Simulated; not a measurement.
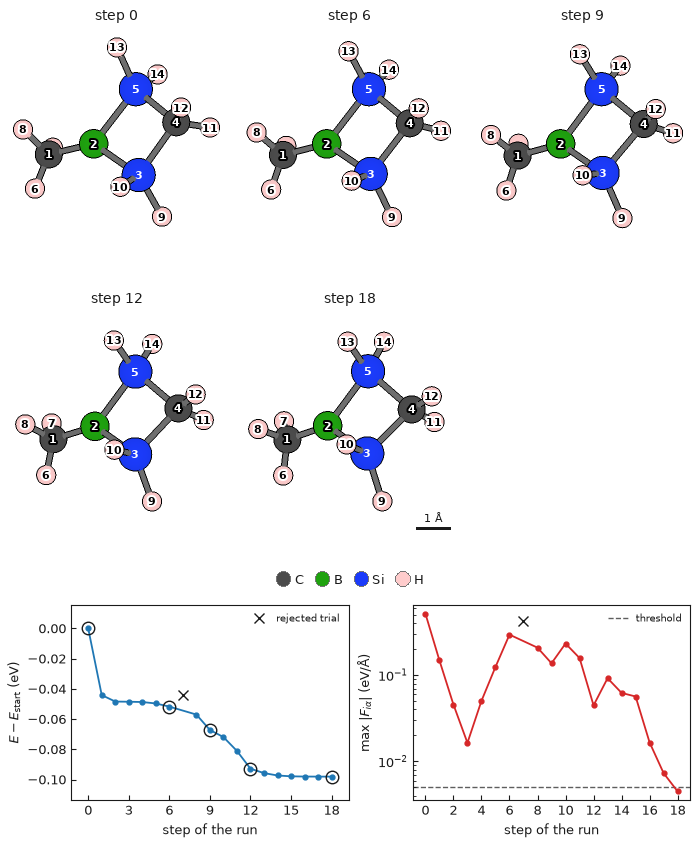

Frames of a relaxation of C2H9BSi2, marked on the history of the run. The picture is a ball-and-stick view, seen at a tilt.

The start comes from PBE-D4/def2-SVP.

Method: RKS PBE0-D4/def2-TZVP.

Input
```yaml
crystal:
  periodic: [false, false, false]
  atoms:
    - {symbol: C, position_ang: [-1.124622, 2.054473, -0.492481]}
    - {symbol: B, position_ang: [-0.381571, 0.735038, -0.145252]}
    - {symbol: Si, position_ang: [0.837939, -0.012065, 1.330232]}
    - {symbol: C, position_ang: [0.923518, -1.721022, 0.441362]}
    - {symbol: Si, position_ang: [-0.185228, -1.118555, -1.016682]}
    - {symbol: H, position_ang: [-1.027264, 2.886998, 0.231528]}
    - {symbol: H, position_ang: [-2.206451, 1.834448, -0.647940]}
    - {symbol: H, position_ang: [-0.785298, 2.407178, -1.494428]}
    - {symbol: H, position_ang: [0.269854, -0.079131, 2.732150]}
    - {symbol: H, position_ang: [2.192683, 0.657140, 1.435332]}
    - {symbol: H, position_ang: [0.478226, -2.553720, 1.023104]}
    - {symbol: H, position_ang: [1.946784, -2.028970, 0.144803]}
    - {symbol: H, position_ang: [0.511983, -1.171252, -2.359854]}
    - {symbol: H, position_ang: [-1.463553, -1.919761, -1.153074]}
basis:
  gaussian: {orbitals: def2-TZVP}
hamiltonian: {xc: pbe0, dispersion: d4}
relax: {f_tol: 0.005, max_steps: 150}
```

Command:
```bash
dft run in.yaml --threads 4 --pin off --events-out ev --progress --plain --max-ram 10444MiB
```

Describe the path.

Answer. The largest move after the best rigid fit is that of H10, 0.79 Å. Largest moves by element: H 0.79 Å, C 0.28 Å, Si 0.25 Å, B 0.05 Å. Among the contacts that change: C4–Si5 1.928 → 1.900 Å, Si3–H10 1.515 → 1.495 Å, B2–Si5 2.058 → 2.040 Å, C1–H6 1.108 → 1.092 Å. Bond angles that change, for instance: B2–Si5–H13 116.8° → 108.8°, B2–Si5–H14 115.7° → 123.6°, B2–C1–H7 109.1° → 115.6°. Among other motions, torsion angles change about C4–Si5 by about 30°, Si3–C4 by about 30°, C1–B2 by about 30°. The energy falls by 0.098 eV in 17 accepted moves (18 points after the start). The largest force component goes from 0.52 to 0.0045 eV/Å. The line search rejected the trial step at point 7 of the run, counted from 0. From step 0 to 6: H atoms move most (0.20 Å), energy −0.052 eV. From step 6 to 9: H10 moves most (0.18 Å), energy −0.015 eV. From step 9 to 12: H atoms move most (0.27 Å), energy −0.026 eV. From step 12 to 18: H6 moves most (0.17 Å), energy −0.005 eV.

```tsv
step	E − E(0), eV	largest force component, eV/Å	note
0	0.0000	0.5162	
1	-0.0441	0.1484	
2	-0.0484	0.0456	
3	-0.0485	0.0164	
4	-0.0487	0.0503	
5	-0.0496	0.1244	
6	-0.0517	0.2947	
7	-0.0440	0.4291	rejected
8	-0.0570	0.2082	
9	-0.0672	0.1373	
10	-0.0719	0.2324	
11	-0.0810	0.1579	
12	-0.0928	0.0446	
13	-0.0957	0.0921	
14	-0.0973	0.0622	
15	-0.0978	0.0565	
16	-0.0980	0.0166	
17	-0.0980	0.0073	
18	-0.0980	0.0045
```

Timing: the PBE0-D4/def2-TZVP relaxation behind this (14 atoms in its input) took 96 s (wall time) on 4 threads of Arm Neoverse V1. The host was shared, so the time is rough. The program was a development build.
